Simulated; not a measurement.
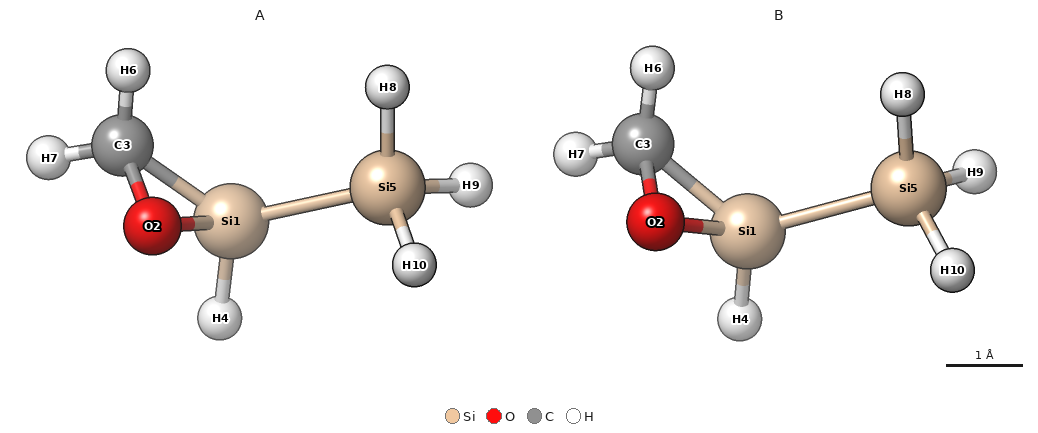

Two geometries of CH6OSi2, drawn at one scale. One is the start of a relaxation, the other its converged end. Style: ball-and-stick. Shown at a tilt.

Level of theory: RKS PBE0-D4/def2-TZVP. Set-up: force threshold 0.005 eV/Å; at most 200 steps.

Which of the two is the end point?

Answer. Structure B is the relaxed one. It is one of the separated products of a reaction. The largest moves after the best rigid fit, 0.31 Å, are those of Si1 and H10. By element the largest moves are Si 0.31 Å, H 0.30 Å, O 0.23 Å, C 0.05 Å. Some distances before and after: Si1–O2 1.702 → 1.674 Å, Si5–H9 1.498 → 1.488 Å, Si1–Si5 2.335 → 2.329 Å, Si1–H4 1.490 → 1.485 Å. Among the angles between lasting bonds that change: O2–Si1–Si5 103.3° → 116.3°, O2–Si1–H4 107.1° → 115.2°, H8–Si5–H9 106.7° → 109.6°. The energy falls by 4.24 kcal/mol in 8 geometry steps. Largest force component: 1.1 eV/Å at the start, 0.0013 eV/Å at the end. The run took about 19 s of wall time on a shared GPU.

Hardware used: one NVIDIA H100 GPU, with 3 threads (processor not recorded). The GPU was shared with other jobs. The program was a development build.
